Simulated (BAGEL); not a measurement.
# CH4BFOSi (SMILES O=CB[SiH2]F): a chain of runs

We compute the energy (HF/cc-pVDZ), then the energy (NEVPT2(2,2)/cc-pVDZ), then the energy (CASPT2(2,2)/cc-pVDZ) of CH4BFOSi. 

The results are computed with BAGEL 1.2.2.

1 further run of the same task is left out (set aside as unsound or not needed).

## 1. The structure to begin with

CH4BFOSi has 9 atoms, charge 0, and is taken as a singlet. SMILES: `O=CB[SiH2]F`. The B3–H7 distance was set to 1.613 Å, away from the relaxed value. At this shape a bond of the SMILES string is far longer than usual.

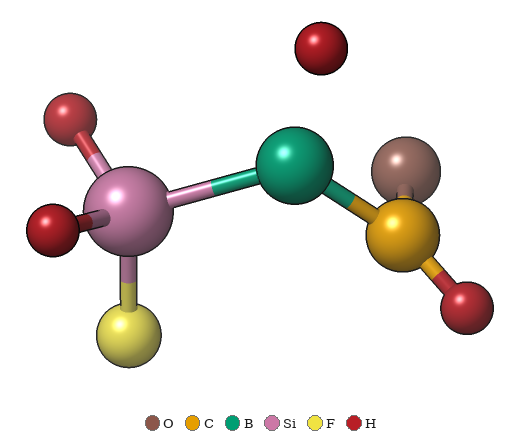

The structure, seen from a chosen angle (oxygen brown, carbon amber, boron teal, silicon pink, fluorine yellow, hydrogen red).

## 2. The energy at HF/cc-pVDZ (density fitting with svp-jkfit) (run 1)

Input file hf.json:

```json
{ "bagel" : [

{
  "title" : "molecule",
  "basis" : "cc-pvdz.json",
  "df_basis" : "svp-jkfit",
  "angstrom" : "false",
  "geometry" : [
    { "atom" : "O", "xyz" : [ -2.14044932,  1.65568543,  2.80578220 ] },
    { "atom" : "C", "xyz" : [ -0.89096240,  2.90611721,  1.30647349 ] },
    { "atom" : "B", "xyz" : [  0.53842644,  0.53753449,  0.52299304 ] },
    { "atom" : "Si", "xyz" : [ -0.79439740, -1.72314488, -2.19972436 ] },
    { "atom" : "F", "xyz" : [ -3.22004985, -0.47894920, -3.55031162 ] },
    { "atom" : "H", "xyz" : [ -1.14437468,  4.95250163,  1.05721862 ] },
    { "atom" : "H", "xyz" : [  3.04000242, -0.16043775,  2.11970579 ] },
    { "atom" : "H", "xyz" : [  1.17318544, -2.09164147, -4.17807864 ] },
    { "atom" : "H", "xyz" : [ -1.58241319, -4.23742549, -1.22821616 ] }
  ]
},
{
  "title" : "hf",
  "charge" : 0
},
{
  "title" : "print",
  "file" : "orbitals.molden",
  "orbitals" : "true"
}

]}
```

The basis set cc-pVDZ is read from a file made from the Basis Set Exchange's data (not shown).

Launch:

```
$ BAGEL_NUM_THREADS=1 BAGEL hf.json > hf.out
```

What it wrote:

```text
* using 1 threads per process

  ===============================================================
  ===============================================================

  *** Geometry ***

  { "atom" : "O", "xyz" : [     -2.140449,      1.655685,      2.805782 ] },
  { "atom" : "C", "xyz" : [     -0.890962,      2.906117,      1.306473 ] },
  { "atom" : "B", "xyz" : [      0.538426,      0.537534,      0.522993 ] },
  { "atom" : "Si", "xyz" : [     -0.794397,     -1.723145,     -2.199724 ] },
  { "atom" : "F", "xyz" : [     -3.220050,     -0.478949,     -3.550312 ] },
  { "atom" : "H", "xyz" : [     -1.144375,      4.952502,      1.057219 ] },
  { "atom" : "H", "xyz" : [      3.040002,     -0.160438,      2.119706 ] },
  { "atom" : "H", "xyz" : [      1.173185,     -2.091641,     -4.178079 ] },
  { "atom" : "H", "xyz" : [     -1.582413,     -4.237425,     -1.228216 ] },

  Number of auxiliary basis functions:      504

  Since a DF basis is specified, we compute 2- and 3-index integrals:
    o Being stored without compression. Storage requirement is 0.036 GB

  Number of basis functions:       94
  Number of electrons      :       46

    * METHOD: MOLECULE                             0.18

  *** RHF ***

  === Nuclear Repulsion ===
   198.4187898211

      * DIIS with orbital gradients will be used.

  === RHF iteration (cc-pvdz.json) ===
      0       -527.80975209          0.01520913           0.06
      1       -527.93994297          0.01375331           0.05
      2       -528.07414357          0.00184572           0.05
      3       -528.07780903          0.00097311           0.05
      4       -528.07871437          0.00020809           0.05
      5       -528.07878762          0.00009161           0.05
      6       -528.07880636          0.00004959           0.05
      7       -528.07881433          0.00001523           0.05
      8       -528.07881498          0.00000486           0.05
      9       -528.07881502          0.00000236           0.05
     10       -528.07881503          0.00000075           0.05
     11       -528.07881503          0.00000034           0.05
     12       -528.07881503          0.00000019           0.05
     13       -528.07881503          0.00000010           0.05
     14       -528.07881503          0.00000005           0.05
     15       -528.07881503          0.00000002           0.05
     16       -528.07881503          0.00000001           0.05
     17       -528.07881503          0.00000000           0.05
    * SCF iteration converged.

    * Permanent dipole moment:
           (   -0.607312,    -0.677803,     0.176223) a.u.

    * METHOD: HF                                   1.07

    * METHOD: PRINT                                0.01

  ===============================================================
```

It took 1.5 s on 1 thread of AMD EPYC 9R45 (Zen 5), shared host; peak memory 0.15 GiB.

## 3. A single-point energy at NEVPT2(2,2)/cc-pVDZ (density fitting with svp-jkfit) (run 2)

Input file job.json:

```json
{ "bagel" : [

{
  "title" : "molecule",
  "basis" : "cc-pvdz.json",
  "df_basis" : "svp-jkfit",
  "angstrom" : "false",
  "geometry" : [
    { "atom" : "O", "xyz" : [    -2.14044932,     1.65568543,     2.80578220 ] },
    { "atom" : "C", "xyz" : [    -0.89096240,     2.90611721,     1.30647349 ] },
    { "atom" : "B", "xyz" : [     0.53842644,     0.53753449,     0.52299304 ] },
    { "atom" : "Si", "xyz" : [    -0.79439740,    -1.72314488,    -2.19972436 ] },
    { "atom" : "F", "xyz" : [    -3.22004985,    -0.47894920,    -3.55031162 ] },
    { "atom" : "H", "xyz" : [    -1.14437468,     4.95250163,     1.05721862 ] },
    { "atom" : "H", "xyz" : [     3.04000242,    -0.16043775,     2.11970579 ] },
    { "atom" : "H", "xyz" : [     1.17318544,    -2.09164147,    -4.17807864 ] },
    { "atom" : "H", "xyz" : [    -1.58241319,    -4.23742549,    -1.22821616 ] }
  ]
},

{
  "title" : "hf"
},

{
  "title" : "casscf",
  "nstate" : 1,
  "nact" : 2,
  "nclosed" : 22,
  "active" : [23, 25],
  "maxiter" : 200,
  "natocc" : "true"
},

{
  "title" : "nevpt2",
  "nstate" : 1,
  "nact" : 2,
  "nclosed" : 22,
  "active" : [23, 25],
  "maxiter" : 200,
  "natocc" : "true",
  "ncore" : 9
},

{
  "title" : "print",
  "file" : "orbitals.molden",
  "orbitals" : "true"
}

]}
```

The basis set cc-pVDZ is read from a file made from the Basis Set Exchange's data (not shown).

Launch:

```
$ BAGEL_NUM_THREADS=1 BAGEL job.json > job.out
```

What it wrote:

```text
* using 1 threads per process

  ===============================================================
  ===============================================================

  *** Geometry ***

  { "atom" : "O", "xyz" : [     -2.140449,      1.655685,      2.805782 ] },
  { "atom" : "C", "xyz" : [     -0.890962,      2.906117,      1.306473 ] },
  { "atom" : "B", "xyz" : [      0.538426,      0.537534,      0.522993 ] },
[... 5 lines of this table left out ...]
  { "atom" : "H", "xyz" : [     -1.582413,     -4.237425,     -1.228216 ] },

  Number of auxiliary basis functions:      504

  Since a DF basis is specified, we compute 2- and 3-index integrals:
    o Being stored without compression. Storage requirement is 0.036 GB

  Number of basis functions:       94
  Number of electrons      :       46

    * METHOD: MOLECULE                             0.18

  *** RHF ***

  === Nuclear Repulsion ===
   198.4187898211

      * DIIS with orbital gradients will be used.

  === RHF iteration (cc-pvdz.json) ===
      0       -527.80975209          0.01520913           0.06
      1       -527.93994297          0.01375331           0.05
      2       -528.07414357          0.00184572           0.05
[... 14 lines of this table left out ...]
     17       -528.07881503          0.00000000           0.05
    * SCF iteration converged.

    * Permanent dipole moment:
           (   -0.607312,    -0.677803,     0.176223) a.u.

    * METHOD: HF                                   1.06

  ---------------------------
      CASSCF calculation
  ---------------------------

    ==== Active orbitals : =====
         Orbital 23
         Orbital 25
    ============================

    * nstate   :      1
    * nclosed  :     22
    * nact     :      2
    * nvirt    :     70
  === CASSCF iteration (cc-pvdz.json) ===

    * Using the second-order algorithm

      0  0      -528.07977657     2.15e-04      0.01

      1  0      -528.08136436     3.04e-04      0.37
[... 19 lines of this table left out ...]
     11  0      -528.10213647     9.61e-09      0.26

    * Second-order optimization converged. *

     guess   0:   closed 1.                   open ..

  === FCI iteration ===

      0  0      -528.07814577     7.39e-02      0.00
      1  0      -528.10213610     2.36e-04      0.00
      2  0 *    -528.10213647     3.40e-16      0.00

     * ci vector, state   0, <S^2> = 0.0000
       2.     0.9870726965
       .2    -0.1602731789

    * METHOD: CASSCF                               3.62

    * freezing 9 orbitals

  === DF-NEVPT2 calculation ===

    * 3-index integral transformation done
    * assembly done

      NEVPT2 correlation energy:   -0.6573878301      0.16

          (+0)     -0.6163528279
          (+0)'    -0.0068839235
          (+1)     -0.0078738863
          (+1)'    -0.0000000000
          (+2)     -0.0001789330
          (-1)     -0.0183981455
          (-1)'     0.0000000000
          (-2)     -0.0077001139

      NEVPT2 total energy:       -528.7595243042

    * METHOD: NEVPT2                               0.26

    * METHOD: PRINT                                0.01

  ===============================================================
```

Run time: 5.4 s. Hardware: 1 thread of AMD EPYC 9R45 (Zen 5), shared host; peak memory 0.15 GiB.

## 4. The energy at CASPT2(2,2)/cc-pVDZ (density fitting with svp-jkfit) (run 3)

Input file job.json:

```json
{ "bagel" : [

{
  "title" : "molecule",
  "basis" : "cc-pvdz.json",
  "df_basis" : "svp-jkfit",
  "angstrom" : false,
  "geometry" : [
    { "atom" : "O", "xyz" : [ -2.14044932,  1.65568543,  2.80578220 ] },
    { "atom" : "C", "xyz" : [ -0.89096240,  2.90611721,  1.30647349 ] },
    { "atom" : "B", "xyz" : [  0.53842644,  0.53753449,  0.52299304 ] },
    { "atom" : "Si", "xyz" : [ -0.79439740, -1.72314488, -2.19972436 ] },
    { "atom" : "F", "xyz" : [ -3.22004985, -0.47894920, -3.55031162 ] },
    { "atom" : "H", "xyz" : [ -1.14437468,  4.95250163,  1.05721862 ] },
    { "atom" : "H", "xyz" : [  3.04000242, -0.16043775,  2.11970579 ] },
    { "atom" : "H", "xyz" : [  1.17318544, -2.09164147, -4.17807864 ] },
    { "atom" : "H", "xyz" : [ -1.58241319, -4.23742549, -1.22821616 ] }
  ]
},
{
  "title" : "hf"
},
{
  "title" : "casscf",
  "nstate" : 1,
  "nact" : 2,
  "nclosed" : 22,
  "nspin" : 0,
  "active" : [23, 25],
  "maxiter" : 200,
  "natocc" : true
},
{
  "title" : "print",
  "file" : "orbitals.molden",
  "orbitals" : true
},
{
  "title" : "smith",
  "method" : "caspt2",
  "ms" : true,
  "xms" : true,
  "sssr" : true,
  "shift" : 0.2,
  "shift_imag" : true,
  "ncore" : 9
}

]}
```

The basis set cc-pVDZ is read from a file made from the Basis Set Exchange's data (not shown).

Launch:

```
$ BAGEL_NUM_THREADS=1 BAGEL job.json > job.out
```

What it wrote:

```text
* using 1 threads per process

  ===============================================================
  ===============================================================

  *** Geometry ***

  { "atom" : "O", "xyz" : [     -2.140449,      1.655685,      2.805782 ] },
  { "atom" : "C", "xyz" : [     -0.890962,      2.906117,      1.306473 ] },
  { "atom" : "B", "xyz" : [      0.538426,      0.537534,      0.522993 ] },
[... 5 lines of this table left out ...]
  { "atom" : "H", "xyz" : [     -1.582413,     -4.237425,     -1.228216 ] },

  Number of auxiliary basis functions:      504

  Since a DF basis is specified, we compute 2- and 3-index integrals:
    o Being stored without compression. Storage requirement is 0.036 GB

  Number of basis functions:       94
  Number of electrons      :       46

    * METHOD: MOLECULE                             0.17

  *** RHF ***

  === Nuclear Repulsion ===
   198.4187898211

      * DIIS with orbital gradients will be used.

[... 6 lines left out ...]
    * SCF iteration converged.
[... 1 line left out ...]
    * Permanent dipole moment:
[... 27 lines left out ...]
    * Second-order optimization converged. *
[... 9 lines left out ...]
     * ci vector, state   0, <S^2> = 0.0000
[... 16 lines left out ...]
    * Zeroth order energy : state  0       -0.8581514744
[... 3 lines left out ...]
      -------------------------------------------  CASPT2 iteration  ---------------------------------------------------
       #      aibj      arbs      arbi      airj      risj      airs      arst      rist         Etot      error   time
      ------------------------------------------------------------------------------------------------------------------

       0  -0.61495  -0.00945  -0.01900  -0.00907  -0.00028  -0.00602  -0.00000  -0.00000   -0.6587781  0.0009750   0.09
       1  -0.61526  -0.00949  -0.01906  -0.00924  -0.00031  -0.00618   0.00000  -0.00000   -0.6595352  0.0001635   0.07
       2  -0.61526  -0.00949  -0.01907  -0.00925  -0.00031  -0.00617  -0.00000  -0.00000   -0.6595566  0.0000357   0.07
       3  -0.61526  -0.00949  -0.01907  -0.00925  -0.00031  -0.00617  -0.00000  -0.00000   -0.6595575  0.0000078   0.08
       4  -0.61526  -0.00949  -0.01907  -0.00925  -0.00031  -0.00617  -0.00000  -0.00000   -0.6595575  0.0000015   0.08
       5  -0.61526  -0.00949  -0.01907  -0.00925  -0.00031  -0.00617  -0.00000  -0.00000   -0.6595575  0.0000003   0.08

      ------------------------------------------------------------------------------------------------------------------

    * CASPT2 energy : state  0     -528.7649516233
        w/o shift correction       -528.7616939921
        reference weight              0.8293555847

    * METHOD: SMITH                                0.67

  ===============================================================
```

Run time: 5.7 s. Hardware: 1 thread of AMD EPYC 9R45 (Zen 5), shared host; peak memory 0.27 GiB.

## 5. Outcome

```
                                quantity          value
         run 1, HF/cc-pVDZ: total energy  -528.07882 Eh
        run 1, HF/cc-pVDZ: dipole moment         2.36 D
          run 1, HF/cc-pVDZ: HOMO energy      -11.14 eV
          run 1, HF/cc-pVDZ: LUMO energy        2.22 eV
        run 1, HF/cc-pVDZ: HOMO–LUMO gap       13.36 eV
run 2, NEVPT2(2,2)/cc-pVDZ: total energy  -528.75952 Eh
run 3, CASPT2(2,2)/cc-pVDZ: total energy  -528.76495 Eh
```
